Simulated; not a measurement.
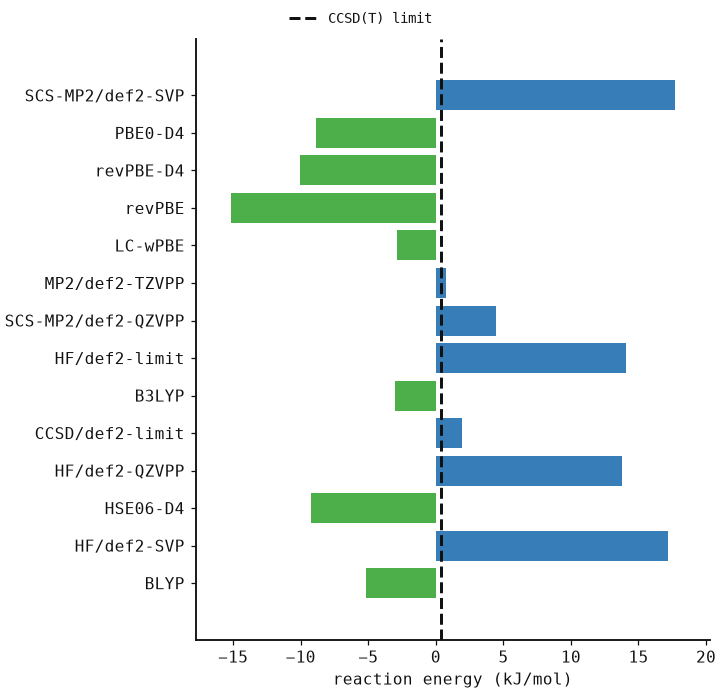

Electronic reaction energy of GeSiH₄OClF (F[SiH2][O][GeH2][Cl]) + H₂S (S) → GeH₃SCl ([SH][GeH2][Cl]) + SiH₃OF (O[SiH2]F) (SMILES in brackets) at several levels (functionals in def2-TZVPP unless a basis is named), isolated molecules at PBE0-D4 triple-zeta geometries, minima by their frequencies, no zero-point or thermal terms. The line is frozen-core CCSD(T) at the basis limit (MP2 extrapolated from triple and quadruple zeta, plus CCSD(T) less MP2 in a smaller set). No dispersion term is added to revPBE, LC-wPBE, B3LYP and BLYP. The distance of SCS-MP2/def2-SVP, MP2/def2-TZVPP, SCS-MP2/def2-QZVPP and HF/def2-SVP to the limit includes basis error.

### What range do the values span, the line included?

From −15.2 kJ/mol (revPBE) to 17.7 kJ/mol (SCS-MP2/def2-SVP).

### What do zero-point energy and temperature add?

Zero-point change 8.1 kJ/mol; at 298.15 K and 1 bar the CCSD(T) limit plus thermal terms gives an enthalpy of reaction of 6.0 and a free energy of 5.6 kJ/mol (harmonic PBE0-D4 modes, ideal gas).

Known limits of this run: no scalar relativity up to krypton; outer-core shells are correlated without core-valence functions, which makes the correlated values less sure; one conformer of each flexible molecule.
